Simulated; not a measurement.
# Phonons of TiZnSn in the AlB2 type

Question: is the lattice of TiZnSn in the AlB2 type stable, and if so, what are its coupling constant and resistivity?

Method: DFT LDA, scalar-relativistic, plane waves, PAW; PAW set soft_1.

The structure was built from a prototype and need not be the compound's stable phase.

## 1. Set-up

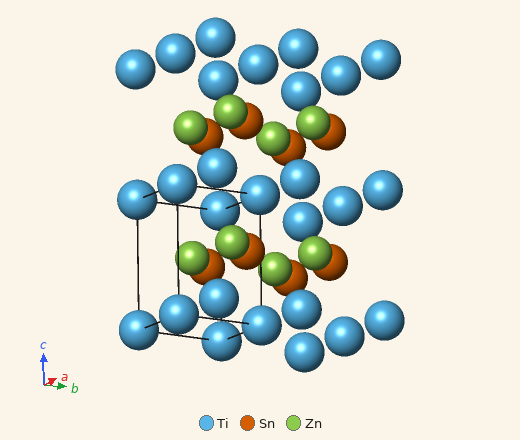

The cell as given, slightly off an axis (titanium blue, tin orange, zinc green). 2×2×2 cells are drawn. Some periodic images of atoms are drawn too.

## 2. Relaxation

The structure is brought to rest under this functional.

input.yaml reads:

```yaml
crystal:
  lattice:
    - [4.03592, 0.0, 0.0]
    - [-2.01796, 3.49521, 0.0]
    - [0.0, 0.0, 4.23772]
  atoms:
    - { symbol: Ti, position: [0.0, 0.0, 0.0] }
    - { symbol: Sn, position: [0.33333333, 0.66666667, 0.5] }
    - { symbol: Zn, position: [0.66666667, 0.33333333, 0.5] }
kpoints:
  mp_grid: { grid: [9, 9, 8] }
hamiltonian:
  xc: lda
  pseudopotentials: { kind: paw, paw: { folder: soft_1 }, xc_functional: pbe }
scf:
  occupations: { method: gaussian, width: 0.1 }
output:
  forces: true
  stress: true
  eigenvalues: true
relax:
  adjacent_minimum: "off"
  f_tol: 0.005
  max_steps: 80
  cell: { stress_tol: 0.05 }
```

The run is started by

```
$ dft run input.yaml --threads 4 --pin off --max-ram 12288MiB --backend cpu --events-out ev --progress --plain --runs-dir out
```

Numbers of over 12 decimals in the logs are rounded to 6 here.

Log:

```text
Engine: dft, aarch64-unknown-linux-gnu
Pseudopotentials: kind: paw
Pseudopotential: Ti, paw, valence charge 12, recommended cutoff 420 eV (normal), soft_1/Ti.paw
Pseudopotential: Sn, paw, valence charge 14, recommended cutoff 420 eV (normal), soft_1/Sn.paw
Pseudopotential: Zn, paw, valence charge 12, recommended cutoff 420 eV (normal), soft_1/Zn.paw
Functional definition: SPW92
  exchange = slater_x
  correlation = pw_c
Crystal: 3 atoms, lattice volume = 59.779 Å³
Basis set: ecut = 420 eV, 1167 PW (Γ)
Bands: 23, of which v1, the nominal top of the filled ones, is band 19 counted from 1 (18 counted from 0)
Symmetry: 12 space group operations
Space group: P-6m2 (ITA 187), of the structure as read, at distance tolerance 3.9e-5 Å
k-points: 60 of 648 (time reversal used)
Non-local potential: Ti, projectors of the file, l = 0: 3, l = 1: 2, l = 2: 3, l = 3: 1
Non-local potential: Sn, projectors of the file, l = 0: 2, l = 1: 2, l = 2: 2, l = 3: 1
Non-local potential: Zn, projectors of the file, l = 0: 2, l = 1: 2, l = 2: 3, l = 3: 1
PAW form: soft (Blöchl's): semilocal exchange-correlation on the pseudo side does not see the compensation charge
PAW frozen core: Ti, regenerated for the run's functional, and the local potential with it (the file was generated under x = pbe(κ = 0.804, μ = 0.219515), c = pbe(β = 0.066725))
PAW frozen core: Sn, regenerated for the run's functional, and the local potential with it (the file was generated under x = pbe(κ = 0.804, μ = 0.219515), c = pbe(β = 0.066725))
PAW frozen core: Zn, regenerated for the run's functional, and the local potential with it (the file was generated under x = pbe(κ = 0.804, μ = 0.219515), c = pbe(β = 0.066725))
PAW one-centre angular grid: Ti, 590 points (default); XC on 64 Gauss nodes
PAW one-centre angular grid: Sn, 590 points (default); XC on 64 Gauss nodes
PAW one-centre angular grid: Zn, 590 points (default); XC on 64 Gauss nodes
Initial density: superposition of atomic densities (chi_scale 0.1, normalization cell, long waves kept (reshape's long-wave potential 0.00 eV rms))
Initial wavefunctions: pseudopotential atomic-orbital guess
Functional: x = slater, c = lda
SCF iter   1: F=—  HF=-11575.606976 eV  |F-HF|=—  |Δ(HF+E_count)|=         —  Δρ=5.09e-2  dr2=1.82e0  ethr=3.10e-3  ⟨swp⟩=5.3  Hψ=6163  notcnv=0
preconditioner: auto → Kerker (q_TF=auto, 2.530 Å⁻¹)  [metal: Δε(μ)=0.023 eV  Ē_g=10.980 eV  σ=0.100 eV  W_gap=0.13  n_scr=20 (ndim 8)  ℏωp=26.3 eV  f_vac=0.000  D(μ)=1.16/eV (n_scr^D=8)]
SCF iter   2: F=—  HF=-11575.242330 eV  |F-HF|=—  |Δ(HF+E_count)|=   3.65e-1  Δρ=1.87e-2  dr2=2.37e-1  ethr=3.10e-3  ⟨swp⟩=2.0  Hψ=2667  notcnv=0
SCF iter   3: F=—  HF=-11575.182750 eV  |F-HF|=—  |Δ(HF+E_count)|=   5.96e-2  Δρ=1.08e-2  dr2=8.18e-2  ethr=6.24e-4  ⟨swp⟩=2.0  Hψ=2664  notcnv=0
SCF iter   4: F=—  HF=-11575.163329 eV  |F-HF|=—  |Δ(HF+E_count)|=   1.94e-2  Δρ=4.39e-3  dr2=6.91e-3  ethr=2.15e-4  ⟨swp⟩=2.0  Hψ=2199  notcnv=0
SCF iter   5: F=—  HF=-11575.162968 eV  |F-HF|=—  |Δ(HF+E_count)|=   3.62e-4  Δρ=1.62e-3  dr2=1.16e-3  ethr=1.82e-5  ⟨swp⟩=2.1  Hψ=2415  notcnv=0
SCF iter   6: F=—  HF=-11575.162631 eV  |F-HF|=—  |Δ(HF+E_count)|=   3.37e-4  Δρ=3.90e-4  dr2=6.09e-5  ethr=3.07e-6  ⟨swp⟩=2.0  Hψ=1974  notcnv=0
SCF iter   7: F=—  HF=-11575.162648 eV  |F-HF|=—  |Δ(HF+E_count)|=   1.77e-5  Δρ=1.15e-4  dr2=1.17e-5  ethr=1.60e-7  ⟨swp⟩=2.0  Hψ=1932  notcnv=0
SCF iter   8: F=—  HF=-11575.162645 eV  |F-HF|=—  |Δ(HF+E_count)|=   3.81e-6  Δρ=3.99e-5  dr2=1.57e-6  ethr=3.08e-8  ⟨swp⟩=2.0  Hψ=2281  notcnv=0
SCF iter   9: F=—  HF=-11575.162644 eV  |F-HF|=—  |Δ(HF+E_count)|=   3.84e-7  Δρ=9.53e-6  dr2=1.11e-7  ethr=4.12e-9  ⟨swp⟩=2.5  Hψ=2137  notcnv=0
SCF iter  10: F=-11575.162644 eV  HF=-11575.162644 eV  |F-HF|=1.34e-9  |Δ(HF+E_count)|=   3.42e-8  Δρ=2.88e-6  dr2=4.02e-9  ethr=2.63e-10  ⟨swp⟩=4.6  Hψ=4592  notcnv=0
SCF 1 converged in 10 iterations: F = -11575.162644 eV  dr2 = 4.02e-9
  greatest PAW one-centre occupation: 0.998 electrons in one spin orbital (limit 2), on the Ti atom at site 0 (counted from 0), in its partial waves of l = 0
relax step   1: F+E_penalty+E_count = -11575.16264427 eV  Δ(F+E_penalty+E_count) = +0.000e0 eV  max|allowed force component| = 1.388e-16 eV/Å  Δτ_max = 0.0000 Å  P = -1.196 GPa  Ω = 59.779 Å³  (10 SCF iters, dr2 threshold 1.00e-7 eV, accepted)
Crystal: 3 atoms, lattice volume = 58.472 Å³
Basis set: ecut = 420 eV, 1165 PW (Γ)
Initial density: handed on by an earlier stage of this run
Initial wavefunctions: those handed on with the density
iter 1 solved again at ethr=6.07e-5 eV; its pass at ethr=3.10e-3 eV (dr2=2.31e-2 eV) is discarded
SCF iter   1: F=—  HF=-11575.584351 eV  |F-HF|=—  |Δ(HF+E_count)|=         —  Δρ=4.66e-3  dr2=2.34e-2  ethr=6.07e-5  ⟨swp⟩=2.0  Hψ=8192  notcnv=0
preconditioner: auto → Kerker (q_TF=auto, 2.539 Å⁻¹)  [metal: Δε(μ)=0.044 eV  Ē_g=12.163 eV  σ=0.100 eV  W_gap=0.24  n_scr=20 (ndim 8)  ℏωp=26.6 eV  f_vac=0.000  D(μ)=1.04/eV (n_scr^D=8)]
SCF iter   2: F=—  HF=-11575.581066 eV  |F-HF|=—  |Δ(HF+E_count)|=   3.28e-3  Δρ=2.35e-3  dr2=6.81e-3  ethr=6.07e-5  ⟨swp⟩=1.5  Hψ=1414  notcnv=0
SCF iter   3: F=—  HF=-11575.579525 eV  |F-HF|=—  |Δ(HF+E_count)|=   1.54e-3  Δρ=7.75e-4  dr2=5.06e-4  ethr=1.79e-5  ⟨swp⟩=2.2  Hψ=1830  notcnv=0
SCF iter   4: F=—  HF=-11575.579399 eV  |F-HF|=—  |Δ(HF+E_count)|=   1.27e-4  Δρ=7.40e-4  dr2=1.59e-4  ethr=1.33e-6  ⟨swp⟩=2.0  Hψ=1980  notcnv=0
SCF iter   5: F=—  HF=-11575.579337 eV  |F-HF|=—  |Δ(HF+E_count)|=   6.16e-5  Δρ=2.03e-4  dr2=1.84e-5  ethr=4.18e-7  ⟨swp⟩=2.0  Hψ=1729  notcnv=0
SCF iter   6: F=—  HF=-11575.579333 eV  |F-HF|=—  |Δ(HF+E_count)|=   4.19e-6  Δρ=3.35e-5  dr2=9.01e-7  ethr=4.84e-8  ⟨swp⟩=2.0  Hψ=1920  notcnv=0
SCF iter   7: F=-11575.579333 eV  HF=-11575.579333 eV  |F-HF|=1.15e-7  |Δ(HF+E_count)|=   3.82e-9  Δρ=1.31e-5  dr2=1.76e-7  ethr=7.89e-10  ⟨swp⟩=6.6  Hψ=7019  notcnv=0
SCF 2 converged in 7 iterations: F = -11575.579333 eV  dr2 = 1.76e-7
relax step   2: F+E_penalty+E_count = -11575.57933269 eV  Δ(F+E_penalty+E_count) = -4.167e-1 eV  max|allowed force component| = 1.264e-16 eV/Å  Δτ_max = 0.0000 Å  P = -2.620 GPa  Ω = 58.472 Å³  energy of the carried Pulay correction = +1.896e-4 eV  (7 SCF iters, dr2 threshold 3.00e-7 eV, accepted)
Crystal: 3 atoms, lattice volume = 56.379 Å³
Basis set: ecut = 420 eV, 1117 PW (Γ)
iter 1 solved again at ethr=8.72e-5 eV; its pass at ethr=3.10e-3 eV (dr2=3.31e-2 eV) is discarded
SCF iter   1: F=—  HF=-11575.902794 eV  |F-HF|=—  |Δ(HF+E_count)|=         —  Δρ=5.39e-3  dr2=3.32e-2  ethr=8.72e-5  ⟨swp⟩=1.6  Hψ=8605  notcnv=0
[...]
relax step   7: F+E_penalty+E_count = -11576.48126509 eV  Δ(F+E_penalty+E_count) = -8.018e-2 eV  max|allowed force component| = 1.049e-16 eV/Å  Δτ_max = 0.0000 Å  P = +1.408 GPa  Ω = 50.131 Å³  energy of the carried Pulay correction = +1.498e-3 eV  (6 SCF iters, dr2 threshold 3.00e-7 eV, accepted)
relax step   8: F+E_penalty+E_count = -11576.48338066 eV  Δ(F+E_penalty+E_count) = -2.116e-3 eV  max|allowed force component| = 6.476e-17 eV/Å  Δτ_max = 0.0000 Å  P = -1.616 GPa  Ω = 51.449 Å³  energy of the carried Pulay correction = +1.283e-3 eV  (6 SCF iters, dr2 threshold 3.00e-7 eV, accepted)
relax step   9: F+E_penalty+E_count = -11576.48986039 eV  Δ(F+E_penalty+E_count) = -6.480e-3 eV  max|allowed force component| = 8.558e-17 eV/Å  Δτ_max = 0.0000 Å  P = +0.169 GPa  Ω = 50.658 Å³  energy of the carried Pulay correction = +1.411e-3 eV  (6 SCF iters, dr2 threshold 3.00e-7 eV, accepted)
relax step  10: F+E_penalty+E_count = -11576.48966161 eV  Δ(F+E_penalty+E_count) = +1.988e-4 eV  max|allowed force component| = 8.558e-17 eV/Å  Δτ_max = 0.0000 Å  P = +0.388 GPa  Ω = 50.560 Å³  energy of the carried Pulay correction = +1.428e-3 eV  (6 SCF iters, dr2 threshold 1.97e-7 eV, rejected (line search))
relax step  11: F+E_penalty+E_count = -11576.49000746 eV  Δ(F+E_penalty+E_count) = -1.471e-4 eV  max|allowed force component| = 4.934e-17 eV/Å  Δτ_max = 0.0000 Å  P = +0.009 GPa  Ω = 50.727 Å³  energy of the carried Pulay correction = +1.400e-3 eV  (8 SCF iters, accepted)
relax step  12: F+E_penalty+E_count = -11576.49197963 eV  Δ(F+E_penalty+E_count) = -1.972e-3 eV  max|allowed force component| = 2.776e-17 eV/Å  Δτ_max = 0.0000 Å  P = +0.131 GPa  Ω = 50.727 Å³  stress off target by 2.05e-1 GPa  SCF on the basis re-selected at this cell (its energy is not comparable with the rows above)  (7 SCF iters)
relax step  13: F+E_penalty+E_count = -11576.49204452 eV  Δ(F+E_penalty+E_count) = -6.489e-5 eV  max|allowed force component| = 6.168e-18 eV/Å  Δτ_max = 0.0000 Å  P = +0.008 GPa  Ω = 50.783 Å³  energy of the carried Pulay correction = -1.048e-5 eV  (6 SCF iters, dr2 threshold 1.05e-7 eV, accepted)
iter 1 solved again at ethr=1.10e-7 eV; its pass at ethr=3.10e-3 eV (dr2=4.17e-5 eV) is discarded
SCF iter   1: F=—  HF=-11576.492057 eV  |F-HF|=—  |Δ(HF+E_count)|=         —  Δρ=2.45e-6  dr2=7.87e-10  ethr=1.10e-7  ⟨swp⟩=3.6  Hψ=10358  notcnv=0
eigensolver tolerance schedule: the retry pair's looser diagonalisation over-reported the residual by 53046.79 of it (diagonalisation noise at an unbounded share of the residual, at the tolerance the schedule requests for it); recorded, not acted on — ethr = c·dr2/N_el stays at c = 1.0e-1
preconditioner: auto → none  [metal: Δε(μ)=0.038 eV  Ē_g=12.669 eV  σ=0.100 eV  W_gap=0.21  n_scr=8 (ndim 8)  ℏωp=28.5 eV  f_vac=0.000  D(μ)=3.18/eV (n_scr^D=32)]
SCF iter   2: F=—  HF=-11576.492055 eV  |F-HF|=—  |Δ(HF+E_count)|=   2.14e-6  Δρ=1.19e-6  dr2=2.40e-10  ethr=2.07e-12  ⟨swp⟩=3.6  Hψ=3734  notcnv=0
SCF iter   3: F=—  HF=-11576.492055 eV  |F-HF|=—  |Δ(HF+E_count)|=  1.09e-11  Δρ=4.71e-7  dr2=1.28e-10  ethr=1.00e-12  ⟨swp⟩=2.0  Hψ=2283  notcnv=0
iter 4 did not close the SCF: its close was put off for the readings that it lacked (scf_convergence_deferred on its scf_iter line)
SCF iter   4: F=-11576.492055 eV  HF=-11576.492055 eV  |F-HF|=3.64e-12  |Δ(HF+E_count)|=  5.46e-11  Δρ=1.25e-7  dr2=6.83e-12  ethr=1.00e-12  ⟨swp⟩=2.3  Hψ=2071  notcnv=0
iter 5 did not close the SCF: its close was put off for the readings that it lacked (scf_convergence_deferred on its scf_iter line)
SCF iter   5: F=-11576.492055 eV  HF=-11576.492055 eV  |F-HF|=1.82e-12  |Δ(HF+E_count)|=    0.00e0  Δρ=2.42e-8  dr2=3.49e-13  ethr=1.00e-12  ⟨swp⟩=1.0  Hψ=1380  notcnv=0
iter 6 did not close the SCF: its close was put off for the readings that it lacked (scf_convergence_deferred on its scf_iter line)
SCF iter   6: F=-11576.492055 eV  HF=-11576.492055 eV  |F-HF|=3.64e-12  |Δ(HF+E_count)|=  3.64e-12  Δρ=2.19e-8  dr2=1.08e-13  ethr=1.00e-12  ⟨swp⟩=1.0  Hψ=1380  notcnv=0
iter 7 did not close the SCF: its close was put off for the readings that it lacked (scf_convergence_deferred on its scf_iter line)
SCF iter   7: F=-11576.492055 eV  HF=-11576.492055 eV  |F-HF|=3.64e-12  |Δ(HF+E_count)|=    0.00e0  Δρ=2.41e-9  dr2=1.08e-15  ethr=1.00e-12  ⟨swp⟩=1.0  Hψ=1380  notcnv=0
SCF iter   8: F=-11576.492055 eV  HF=-11576.492055 eV  |F-HF|=0.00e0  |Δ(HF+E_count)|=  3.64e-12  Δρ=2.20e-9  dr2=1.11e-15  ethr=1.00e-12  ⟨swp⟩=3.0  Hψ=4354  notcnv=0
SCF 14 converged in 8 iterations: F = -11576.492055 eV  dr2 = 1.11e-15
relax step  14: F+E_penalty+E_count = -11576.49205501 eV  Δ(F+E_penalty+E_count) = -1.049e-5 eV  max|allowed force component| = 9.252e-18 eV/Å  Δτ_max = 0.0000 Å  P = +0.008 GPa  Ω = 50.783 Å³  stress off target by 1.36e-2 GPa  SCF on the basis re-selected at this cell (its energy is not comparable with the rows above)  (8 SCF iters)
basis re-selected at this cell: Δ(F+E_penalty+E_count) = -1.049e-5 eV, ΔP = -0.000 GPa vs the last step (what re-selecting the basis moved, of the pressure what is left beyond the Pulay correction that the steps carried, after the strain that the cell walked since its last selection, with what the two solves' SCF thresholds leave and, on support functions, any second-order correction that the steps lacked; it is no m [...]
SCF converged after 8 iterations
Free energy (F): -11576.492055 eV
Harris-Foulkes:  -11576.492055 eV  (|F-HF|=0.00e0)
Internal energy: -11576.476149 eV  (E = F + TS)
E sigma→0 (E₀):  -11576.484102 eV
Entropy (-TS):   -0.015906 eV (-5.302 meV/atom)
Fermi energy:    14.166644 eV
--- Per-component energies (eV) ---
  E_band       = -110.509344
  E_kinetic    = 603.771984
  E_local      = -3373.089892  (includes V_loc(G=0)·N_el)
  E_nonlocal   = 1034.488027
  E_hartree    = 1413.320800
  E_xc         = -320.751707
  E_vxc        = -281.585332  (∫ρ·V_xc dr)
  E_paw        = -7043.492021  (= ΣΔE_a)
  E_vpaw       = -920.735656  (= ΣTr[D̂ρ^β])
  E_aug_tail   = -0.000072  (compensation charges beyond the density's cutoff)
  E_ewald      = -3893.031252
  E_core_change = 2.307985  (= ΣΔE_core)
  E_smearing   = -0.015906  (= −TS)
  E_closure    = 0.000000  (closes the sum)
  Σ components = -11576.492055   (vs F -11576.492055, Δ=0.00e0)
--- Forces (eV/Å), atoms counted from 1 ---
  atom   1  Ti     0.00000000     0.00000000     0.00000000
  atom   2  Sn    -0.00000000    -0.00000000     0.00000000
  atom   3  Zn     0.00000000    -0.00000000     0.00000000
  max |Σ_I F_I| component: 2.78e-17 eV/Å
--- Stress (GPa, compression-positive) ---
        0.013616       0.000000       0.000000
       -0.000000       0.013616       0.000000
        0.000000       0.000000      -0.003693
  P = ⅓ Tr σ = 0.0078 GPa (0.078 kbar)
--- Band table (eV; the first three rows and the last of 60) ---
  k-point 0: bands = [... 15 lower, 11.0692, 11.0692, 12.7713, 13.3616, 15.6453, 15.6453, 15.7435, 15.7435]
  k-point 1: bands = [... 15 lower, 11.3488, 11.3488, 12.9844, 13.5300, 14.6691, 14.6691, 16.8757, 16.8757]
  k-point 2: bands = [... 15 lower, 12.1321, 12.1321, 12.5036, 13.8639, 13.8639, 14.0121, 15.8862, 17.1868]
  k-point 59: bands = [... 15 lower, 9.5363, 10.1518, 11.6147, 12.2449, 14.7725, 15.4722, 15.5611, 15.6436]
--- Relaxed structure (12 steps of the walk, 11 accepted, 2 SCFs on fresh bases) ---
  F+E_penalty+E_count = -11576.49205501 eV   max|allowed force component| = 9.252e-18 eV/Å   (the final SCF, on the basis selected at the relaxed cell)
  cell:  # Å, volume = 50.7834 Å³
    - [4.451411, 0, 0.0]
    - [-2.225706, 3.855035, 0.0]
    - [0.0, 0.0, 2.959348]
  atoms:
    - { symbol: Ti, position: [0, 0, 0.0] }
    - { symbol: Sn, position: [0.333333, 0.666667, 0.500000] }
    - { symbol: Zn, position: [0.666667, 0.333333, 0.500000] }
```

Elapsed: 41 s, on 4 threads of Arm Neoverse V1, shared host; peak memory 0.47 GiB.

Step by step:

```
step  energy less that of the first step (eV)  largest force component (eV/Å)  pressure (GPa)  volume (Å³)
   1                                   0.0000                          0.0000           -1.20        59.78
   2                                  -0.4167                          0.0000           -2.62        58.47
   3                                  -0.7327                          0.0000           -2.15        56.38
   4                                  -0.9689                          0.0000           -1.00        54.23
   5                                  -1.1235                          0.0000            0.48        52.27
   6                                  -1.2384                          0.0000            1.44        50.80
   7                                  -1.3186                          0.0000            1.41        50.13
   8                                  -1.3207                          0.0000           -1.62        51.45
   9                                  -1.3272                          0.0000            0.17        50.66
  10                                  -1.3270                          0.0000            0.39        50.56
  11                                  -1.3274                          0.0000            0.01        50.73
 12*                                  -1.3293                          0.0000            0.13        50.73
  13                                  -1.3294                          0.0000            0.01        50.78
 14*                                  -1.3294                          0.0000            0.01        50.78
```

Relaxation steps marked * repeat the geometry before them on a plane-wave basis chosen anew for their cell, so energy and pressure can jump there. Relaxation step 10 was tried and not accepted.

The run keeps the 12 symmetry operations that it works with, so distortions that break them were not tested.

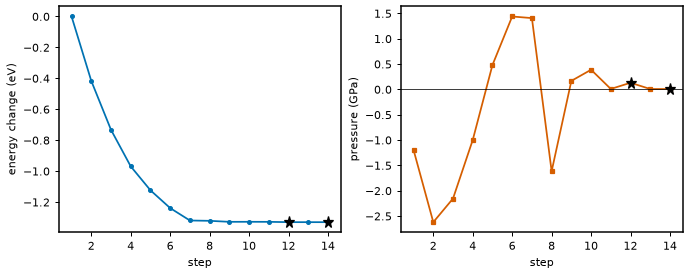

Energy and pressure along the relaxation. Stars mark steps on a basis chosen anew.

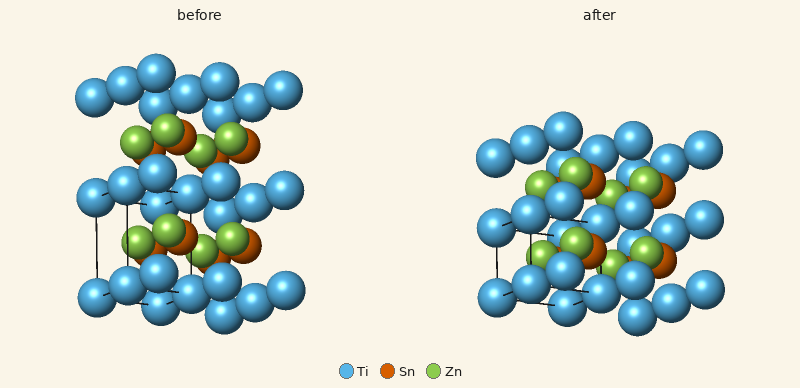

Before and after, at one scale.

```
     cell as run  before  after   change
           a (Å)   4.036  4.451  +10.3 %
           b (Å)   4.036  4.451  +10.3 %
           c (Å)   4.238  2.959  -30.2 %
volume (Å³/atom)   19.93  16.93  -15.0 %
```

The relaxed structure:

```xyz
3
Lattice="4.4514 0.0000 0.0000 -2.2257 3.8550 0.0000 0.0000 0.0000 2.9593" Properties=species:S:1:pos:R:3 pbc="T T T"
Ti    0.0000    0.0000    0.0000
Sn    0.0000    2.5700    1.4797
Zn    2.2257    1.2850    1.4797
```

This step gave:

```
pressure          : 0.007846 GPa
volume per atom   : 16.93 Å³/atom
metallic on mesh  : yes
gap on the k-mesh : 0 eV
```

The largest force is now zero by symmetry and the largest stress component 0.014 GPa.

## 3. Relaxing cell and atoms

The cell moved far, so the relaxation is started again from the new cell to confirm it.

input.yaml, the sections that differ from step 2:

```yaml
crystal:
  lattice:
    - [4.451411303, 0.0, 0.0]
    - [-2.2257056515, 3.8550352711, 0.0]
    - [0.0, 0.0, 2.959347969]
  atoms:
    - { symbol: Ti, position: [0.0, 0.0, 0.0] }
    - { symbol: Sn, position: [0.3333333333, 0.6666666667, 0.5] }
    - { symbol: Zn, position: [0.6666666667, 0.3333333333, 0.5] }
kpoints:
  mp_grid: { grid: [9, 9, 10] }
# hamiltonian, scf, output, relax: as in step 2
```

Log:

```text
[the first part of the log is left out]
  E_paw        = -7043.521397  (= ΣΔE_a)
  E_vpaw       = -920.782904  (= ΣTr[D̂ρ^β])
  E_aug_tail   = -0.000073  (compensation charges beyond the density's cutoff)
  E_ewald      = -3892.717820
  E_core_change = 2.307985  (= ΣΔE_core)
  E_smearing   = -0.014751  (= −TS)
  E_closure    = 0.000000  (closes the sum)
  Σ components = -11576.488090   (vs F -11576.488090, Δ=0.00e0)
[...]
--- Stress (GPa, compression-positive) ---
        0.000102      -0.000000       0.000000
        0.000000       0.000102       0.000000
        0.000000       0.000000       0.000031
  P = ⅓ Tr σ = 0.0001 GPa (0.001 kbar)
--- Band table (eV; the first three rows and the last of 72) ---
[...]
--- Relaxed structure (4 steps of the walk, 3 accepted, 1 SCFs on fresh bases) ---
[...]
cell:  # Å, volume = 50.7794 Å³
    - [4.446883, 0, 0.0]
    - [-2.223441, 3.851113, 0.0]
    - [0.0, 0.0, 2.965141]
  atoms:
    - { symbol: Ti, position: [0, 0, 0.0] }
    - { symbol: Sn, position: [0.333333, 0.666667, 0.5] }
    - { symbol: Zn, position: [0.666667, 0.333333, 0.5] }
```

Wall time 15 s (4 threads); peak memory 0.46 GiB.

Relaxation path:

```
step  energy less that of the first step (eV)  largest force component (eV/Å)  pressure (GPa)  volume (Å³)
   1                                   0.0000                          0.0000           -0.01        50.78
   2                                  -0.0001                          0.0000           -0.07        50.81
   3                                  -0.0001                          0.0000            0.12        50.73
   4                                  -0.0001                          0.0000            0.00        50.78
   5                                  -0.0001                          0.0000            0.00        50.78
```

The log counts 1 steps on a newly chosen plane-wave basis, not all of them marked here; energy and pressure can jump at such steps. Relaxation step 3 was tried and not accepted.

```
conventional cell, symmetrised  before  after  change
                         a (Å)   4.451  4.447  -0.1 %
                         b (Å)   4.451  4.447  -0.1 %
                         c (Å)   2.959  2.965  +0.2 %
              volume (Å³/atom)   16.93  16.93  -0.0 %
```

Final coordinates:

```cif
data_structure
_symmetry_space_group_name_H-M 'P 1'
_symmetry_Int_Tables_number 1
_cell_length_a 4.4469
_cell_length_b 4.4469
_cell_length_c 2.9651
_cell_angle_alpha 90.000
_cell_angle_beta 90.000
_cell_angle_gamma 120.000
_cell_volume 50.78
loop_
_atom_site_label
_atom_site_type_symbol
_atom_site_fract_x
_atom_site_fract_y
_atom_site_fract_z
_atom_site_occupancy
Ti1 Ti 0.00000 0.00000 0.00000 1
Sn2 Sn 0.33333 0.66667 0.50000 1
Zn3 Zn 0.66667 0.33333 0.50000 1
```

This step gave:

| Property | Result |
| --- | --- |
| pressure | 7.82e-5 GPa |

The largest force is now zero by symmetry and the largest stress component 1.0e-4 GPa.

(Part 1 of 2 ends here.)

[Logs are printed without paths, hosts, clocks, repeated set-up lines and the standing remarks that a program may print on its own settings, such as how far it seeks lower states.]

[Hosts, paths, dates, database ids (printed as entryN), source tags and the programs' standing remarks are cut or masked in the printed files.]
